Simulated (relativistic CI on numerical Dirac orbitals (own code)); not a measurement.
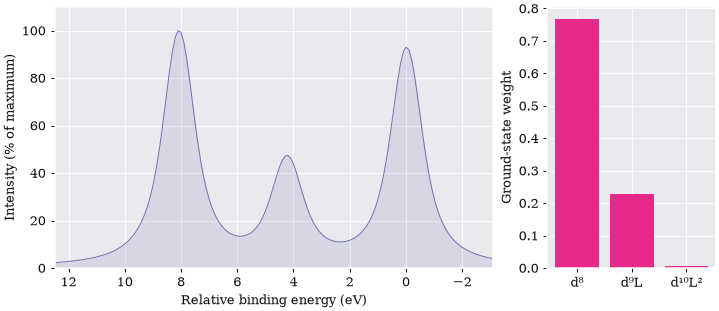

1s photoemission of nominal Cu³⁺ (d⁸) with Δ = 0.6, U_dd = 8.1, U_pd = 8.5, 10Dq = 1.7 (ligand 0.1), V(eg) = 1.45, V(t2g) = −0.79 eV, final-state hopping scaled by 1. Charge-transfer multiplet model of a cubic metal–ligand cluster, up to 2 ligand holes (L), atomic integrals computed for Dirac–Coulomb–Breit ions and scaled by 0.8, 300 K, Voigt broadening (Lorentzian 1.1 eV, Gaussian 0.6 eV). Energies are counted from the highest peak in the lower part of the range.

**Describe the spectrum and the ground state.**

The main maxima lie at 0.0 eV (93), 4.2 eV (47) and 8.1 eV (100), heights in % of the largest. The ground state is 77 % d⁸, 23 % d⁹L and 1 % d¹⁰L², with 8.24 d electrons and S = 1.00.
